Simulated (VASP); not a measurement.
# XPS shifts in VRe4

Which atoms of VRe4 bind their core electrons more tightly, and does the hole change the order?

Method: PBEsol, spin-polarised from a ferromagnetic start; plane waves and PAW (Re, V_sv), in the first sound run; inputs show where later runs differ, in VASP 6.6.1.

## (1) Set-up

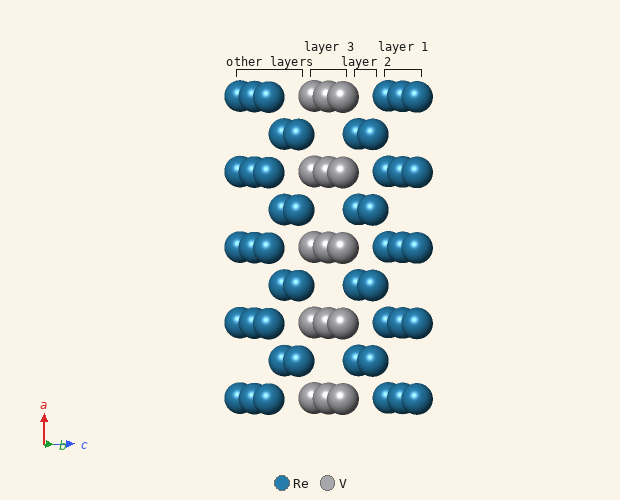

The starting structure, seen from the side, with the c axis across the page (rhenium blue, vanadium grey). 2×1×1 cells are drawn. Some periodic images of atoms are drawn too.

The cell holds 20 atoms: 16 Re and 4 V. Cell: a = 5.980 Å, b = 5.980 Å, c = 19.980 Å, α = 90.0°, β = 90.0°, γ = 90.0°. It derives from V. Overlayer: added Re, how two layers, both faces. Regions: layer 1, 4 atoms (4 Re); layer 2, 4 atoms (4 Re); layer 3, 4 atoms (4 V); other layers, 8 atoms (8 Re). Vacuum lies along c.

## (2) Relaxation

The free atoms are relaxed first inside the given cell, which is kept (ISIF = 0), since local probes depend on the positions.

INCAR

```
SYSTEM = VRe4
PREC = Normal
ENCUT = 330
EDIFF = 1E-05
NELM = 100
ISMEAR = 0
SIGMA = 0.1
LREAL = Auto
ALGO = Fast
GGA = PS
NBANDS = 126
ISPIN = 2
MAGMOM = 1 1 1 1 1 1 1 1 1 1 1 1 1 1 1 1 2 2 2 2
LASPH = .TRUE.
LMAXMIX = 4
LORBIT = 11
LWAVE = .FALSE.
LCHARG = .FALSE.
NCORE = 8
IBRION = 2
NSW = 50
ISIF = 0
EDIFFG = -0.05
```

POSCAR

```
VRe4
1.0
    5.9800000000      0.0000000000      0.0000000000
    0.0000000000      5.9800000000      0.0000000000
    0.0000000000      0.0000000000     19.9800000000
Re V
16 4
Selective dynamics
Direct
    0.0000000000      0.0000000000      0.6496496500  T T T
    0.5000000000      0.0000000000      0.6496496500  T T T
    0.0000000000      0.5000000000      0.6496496500  T T T
    0.5000000000      0.5000000000      0.6496496500  T T T
    0.2500000000      0.2500000000      0.5748248250  T T T
    0.7500000000      0.2500000000      0.5748248250  T T T
    0.2500000000      0.7500000000      0.5748248250  T T T
    0.7500000000      0.7500000000      0.5748248250  T T T
    0.2500000000      0.2500000000      0.4251751750  T T T
    0.7500000000      0.2500000000      0.4251751750  T T T
    0.2500000000      0.7500000000      0.4251751750  T T T
    0.7500000000      0.7500000000      0.4251751750  T T T
    0.0000000000      0.0000000000      0.3503503500  T T T
    0.5000000000      0.0000000000      0.3503503500  T T T
    0.0000000000      0.5000000000      0.3503503500  T T T
    0.5000000000      0.5000000000      0.3503503500  T T T
    0.0000000000      0.0000000000      0.5000000000  F F F
    0.5000000000      0.0000000000      0.5000000000  F F F
    0.0000000000      0.5000000000      0.5000000000  F F F
    0.5000000000      0.5000000000      0.5000000000  F F F
```

KPOINTS

```
Automatic mesh
0
Gamma
3 3 1
0 0 0
```

The projector-augmented-wave data sets are Re and V_sv (PBE family, release 64).

On the command line:

```bash
$ mpirun -np 8 vasp_std
```

The runs that follow: initial state; core hole, atom Re4; core hole, atom Re3; core hole, atom Re5; summary. Settings of the main run: atom Re4, PAW datasets (Re, Re, V_sv), PAW release PBE 64, 4×4×1 k-mesh, ENCUT 330 eV, ISMEAR 0, SIGMA 0.1 eV.

**Question.** What will these runs give for the re5 4f (layer 2), from Re4?

Against Re4, Re5 is shifted by +0.34 eV in the initial state and by +0.58 eV with the hole (energies extrapolated to zero smearing). Re3 has the level of the reference atom in both states, as equivalent sites do. Only these atoms were given a hole, so other sites aren't ranked.

- Re5 4f (layer 2), from Re4: initial state +0.34 eV, final state +0.58 eV

The difference of the two pictures holds the screening of the hole, but also the cell's limits: holes repeat 6.0 Å apart, and the electron from the core stays in the cell. Cell size, mesh and smearing weren't varied between the hole runs, and no dipole correction was applied to the slab. On their mesh the free atoms carry forces of up to 0.37 eV/Å, since the relaxation used another. The other core electrons are frozen, spin-orbit splitting and multiplets are absent, and only shifts between atoms of one element are meaningful. Not tabulated here, as repeats of values shown or as unfit to read for their mesh, reference level or band range: core levels (core hole).

Measured cost of this study's runs, whether or not they are used above (VASP, PBEsol, spin-polarised, VRe4, 20 atoms, cutoff 330 eV), all on 8 MPI ranks of AMD EPYC 7R43 (Zen 3), shared host:

| run | k-mesh | runs | wall time |
| --- | --- | --- | --- |
| relaxation of atoms | 3×3×1 | 1 | 2.1 min |
| SCF | 4×4×1 | 1 | 2.3 min |
| SCF, with a core hole | 4×4×1 | 3 | 2.1 to 2.5 min each |

[Lines on the potential files, build, host, timing and source positions are cut from VASP's logs without a mark.]

[Logs are printed without paths, hosts, clocks, repeated set-up lines and the standing remarks that a program may print on its own settings, such as how far it seeks lower states.]

[Hosts, paths, dates, database ids (printed as entryN), source tags and the programs' standing remarks are cut or masked in the printed files.]
